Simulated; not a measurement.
## Single-point calculation, with input and output: Ba

Ba (Fm-3m, 1 atom in the cell), computed with DFT, PBE, norm-conserving pseudopotentials, the program's default files, scalar-relativistic, no spin polarisation.

Its volume is 0.52 times that of the source entry. It belongs to a series of runs on one base structure; here: volume scaled by 0.52, norm-conserving files. Figures and captions count atoms from 1; the log counts them from 0 in places.

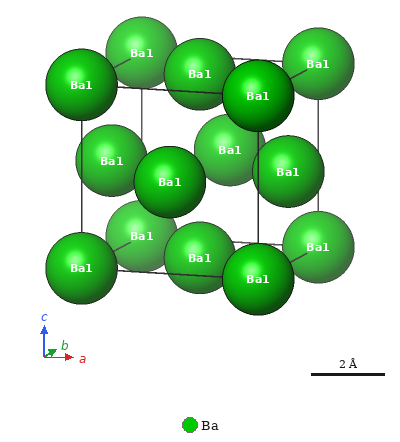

Fig. 1: The structure as given in the input (spheres-only view of the cell 4 times as large as that of the calculation, set on its symmetry axes, seen slightly off an axis; atoms are numbered from 1 in the order of the input). An atom can appear more than once, as a periodic image.

Input file
```yaml
crystal:
  lattice:
    - [0.0, 2.5565635104, 2.5565635104]
    - [2.5565635104, 0.0, 2.5565635104]
    - [2.5565635104, 2.5565635104, 0.0]
  atoms:
    - { symbol: Ba, position: [0.0, 0.0, 0.0] }
kpoints:
  mp_grid: { grid: [10, 10, 10] }
scf:
  occupations: { method: fermi_dirac, width: 0.1 }
hamiltonian:
  xc: pbe
  pseudopotentials: { kind: nc }
output:
  forces: true
  stress: true
  eigenvalues: true
```

Machine: 1 thread of Arm Neoverse V1, 24 GiB of memory available, shared host.

Launched with:
```bash
dft run input.yaml --threads 1 --pin off --max-ram 2048MiB --backend cpu --events-out ev --progress --plain --runs-dir out
```

Log
```
Engine: dft, aarch64-unknown-linux-gnu
Pseudopotentials: kind: nc
Pseudopotential: Ba, nc, valence charge 10, recommended cutoff 770 eV (normal), Ba.nc.paw
Functional definition: PBE
  parameter kappa = 0.804
  parameter beta = 0.06672455060314922
  exchange = pbe_x(kappa = kappa, mu = beta*pi^2/3)
  correlation = pbe_c(beta = beta)
Crystal: 1 atoms, lattice volume = 33.419 Å³
Basis set: ecut = 770 eV, 1639 PW (Γ), exchange–correlation on 72×72×72 points (8 copies of the dense FFT grid, shifted against one another)
Bands: 9, of which v1, the nominal top of the filled ones, is band 5 counted from 1 (4 counted from 0)
Symmetry: 48 space group operations
Space group: Fm-3m (ITA 225), of the structure as read, at distance tolerance 3.2e-5 Å
k-points: 47 of 1000
Non-local potential: Ba, projectors of the file, l = 0: 2, l = 1: 2, l = 2: 2, l = 3: 2
Initial density: superposition of atomic densities (chi_scale 0.1, normalization cell)
Initial wavefunctions: pseudopotential atomic-orbital guess
Functional: x = pbe(κ = 0.804, μ = 0.2195149727645171), c = pbe(β = 0.06672455060314922)
SCF iter   1: F=—  HF=-760.861591 eV  |F-HF|=—  |Δ(HF+E_count)|=         —  Δρ=1.80e-2  dr2=1.23e-1  ethr=3.10e-3  ⟨swp⟩=9.7  Hψ=5238  notcnv=0
preconditioner: auto → none  [metal: Δε(μ)=0.082 eV  Ē_g=13.168 eV  σ=0.100 eV  W_gap=0.20  n_scr=8 (ndim 8)  ℏωp=18.2 eV  f_vac=0.000  D(μ)=1.39/eV (n_scr^D=14)  sad-step TF]
SCF iter   2: F=—  HF=-760.822469 eV  |F-HF|=—  |Δ(HF+E_count)|=   3.91e-2  Δρ=1.06e-2  dr2=4.85e-2  ethr=1.23e-3  ⟨swp⟩=2.6  Hψ=975  notcnv=0
SCF iter   3: F=—  HF=-760.798625 eV  |F-HF|=—  |Δ(HF+E_count)|=   2.38e-2  Δρ=2.03e-3  dr2=1.11e-3  ethr=4.85e-4  ⟨swp⟩=3.3  Hψ=973  notcnv=0
SCF iter   4: F=—  HF=-760.798201 eV  |F-HF|=—  |Δ(HF+E_count)|=   4.23e-4  Δρ=2.32e-4  dr2=4.95e-6  ethr=1.11e-5  ⟨swp⟩=2.2  Hψ=653  notcnv=0
SCF iter   5: F=—  HF=-760.798203 eV  |F-HF|=—  |Δ(HF+E_count)|=   1.38e-6  Δρ=1.61e-5  dr2=2.38e-8  ethr=1.00e-9  ⟨swp⟩=10.2  Hψ=3768  notcnv=0
SCF iter   6: F=-760.798203 eV  HF=-760.798203 eV  |F-HF|=6.65e-9  |Δ(HF+E_count)|=   1.04e-8  Δρ=4.14e-6  dr2=8.78e-9  ethr=2.38e-10  ⟨swp⟩=3.0  Hψ=1505  notcnv=0
SCF 1 converged in 6 iterations: F = -760.798203 eV  dr2 = 8.78e-9
SCF converged after 6 iterations
Free energy (F): -760.798203 eV
Harris-Foulkes:  -760.798203 eV  (|F-HF|=6.65e-9)
Internal energy: -760.750662 eV  (E = F + TS)
E sigma→0 (E₀):  -760.774432 eV
Entropy (-TS):   -0.047541 eV (-47.541 meV/atom)
Fermi energy:    12.386185 eV
--- Per-component energies (eV) ---
  E_band       = -13.452179
  E_kinetic    = 184.432963
  E_local      = -288.236135  (includes V_loc(G=0)·N_el)
  E_nonlocal   = 104.639480
  E_hartree    = 65.352737
  E_xc         = -181.342715
  E_vxc        = -144.995385  (∫ρ·V_xc dr)
  E_ewald      = -645.596991
  E_smearing   = -0.047541  (= −TS)
  E_closure    = 0.000000  (closes the sum)
  Σ components = -760.798203   (vs F -760.798203, Δ=0.00e0)
--- Forces (eV/Å), atoms counted from 1 ---
  atom   1  Ba     0.00000000     0.00000000    -0.00000000
  max |Σ_I F_I| component: 5.34e-32 eV/Å
--- Stress (GPa, compression-positive) ---
       11.456324      -0.000000      -0.000000
        0.000000      11.456324      -0.000000
       -0.000000      -0.000000      11.456324
  P = ⅓ Tr σ = 11.4563 GPa (114.563 kbar)
--- Band table (eV; the first three rows and the last of 47) ---
  k-point 0: bands = ["-16.0538", "0.1946", "0.1946", "0.1946", "10.2060", "14.7833", "14.7833", "14.7833", "16.8458"]
  k-point 1: bands = ["-16.0106", "-0.1247", "0.1606", "0.1606", "10.6068", "14.2959", "14.9270", "14.9270", "17.3785"]
  k-point 2: bands = ["-15.8945", "-0.8769", "0.0736", "0.0736", "11.3555", "13.9723", "15.1105", "15.1105", "17.0056"]
  k-point 46: bands = ["-15.4035", "-1.8402", "-1.3761", "-0.8742", "11.8586", "13.0690", "15.0019", "16.0465", "19.1999"]
```

Summary

```csv
quantity,value
outcome,converged
space group (tolerance 0.01 Å),Fm-3m (225)
electrons treated,10
free energy,−760.7982 eV
Fermi energy,12.386 eV
pressure,11.46 GPa
largest force (length of the vector),under 0.001 eV/Å
wall time,3.5 s
peak memory,0.27 GiB
```

Remarks

The cell is under a pressure of 11.5 GPa at this level, so it is not at its equilibrium volume.
